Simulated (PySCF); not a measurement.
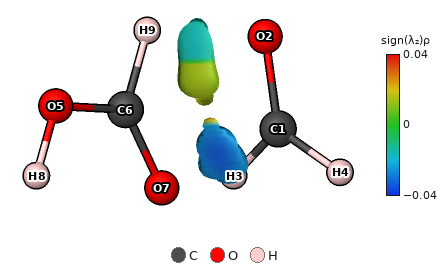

C2H4O3, SMILES `C=O.OC=O`. Non-covalent interaction surfaces between the fragments (reduced density gradient s = 0.4, coloured by sign(λ₂)ρ in a.u.; trimmed to the region between the fragments where ρ is under 0.06 a.u.). Fragment A: H2CO (atoms 1–4); fragment B: H2CO2.

Method: BP86/6-31+G*; geometry: GFN2-xTB; program: PySCF.

Cartesian coordinates (Å):

```
C1      -1.8925    0.3708    0.0000
O2      -1.8031   -0.8261   -0.0001
H3      -1.9789    0.9599   -0.9245
H4      -1.9784    0.9597    0.9257
O5       2.2373   -0.3636    0.0001
C6       0.9385   -0.1782   -0.0000
O7       0.3866    0.8871   -0.0002
H8       2.7180    0.4832   -0.0002
H9       0.3976   -1.1380   -0.0002
```

Which interactions hold the two fragments together?

Answer. Bond critical points between the fragments: C1···O7, 2.34 Å, ρ = 0.031 a.u.; O2···H9, weak C–H hydrogen bond, 2.22 Å, ρ = 0.016 a.u. The strongest appears blue (attractive, sign(λ₂)ρ well below zero). Several contacts close a ring, whose ring point adds a part with positive λ₂ between them. The pose is a local one from a semi-empirical search, not shown to be the most stable.

How strongly are they bound?

Answer. The counterpoise-corrected interaction energy of the frozen fragments is 0.0 kcal/mol without dispersion correction and −2.1 kcal/mol with D3(BJ). The pair geometry is semi-empirical, not a minimum at this level.

Cost of the run: 34 s on 1 thread of Intel(R) Xeon(R) Processor @ 2.70GHz, on a shared host, peak memory 0.4 GiB.
